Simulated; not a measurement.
# Short-range order in amorphous 92TeO₂–8Bi₂O₃ (mol %)

Amorphous 92TeO₂–8Bi₂O₃ (mol %) at 5.25 g/cm³. 120 atoms were held at 1800 K for 1 ps with the machine-learned potential MACE-MP-0b2 and cooled to 300 K within 6.6 ps, a quench that leaves the atoms little time to order. After that cell and atoms were relaxed with PBE, which took the density from 5.69 to 5.25 g/cm³. g(r) compares the number of pairs at each distance with that of a uniform spread of atoms; distances are smeared by 0.07 Å. Other pairs aren't drawn.

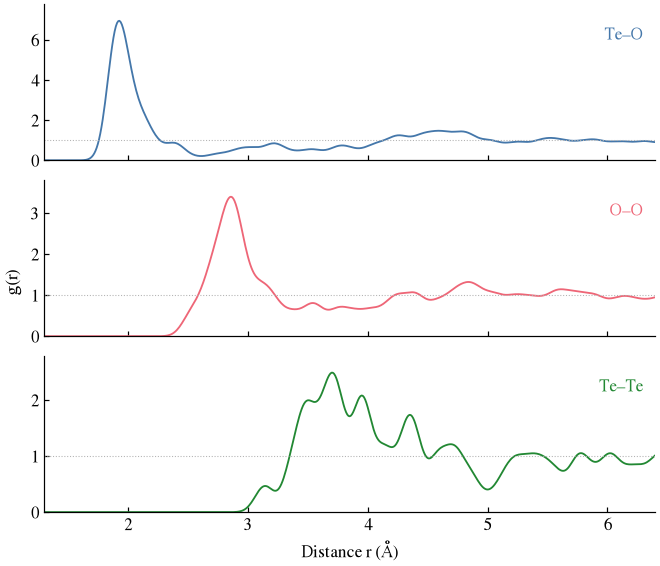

g(r) of Te–O peaks at 1.9 Å. Counted to 2.6 Å, a Te atom has 4.0 O neighbours on average, and 0.1 Å less makes that 3.9. The curves end at 6.4 Å, half the width of the periodic box.

Unless a measurement is named, the values are calculated.

Cost of the run (cell relaxation, PBE, Bi6Te35O79, 120 atoms, k-mesh 1×1×1, cutoff 420 eV): 13 min of wall time on 8 threads of Arm Neoverse V1, shared host.
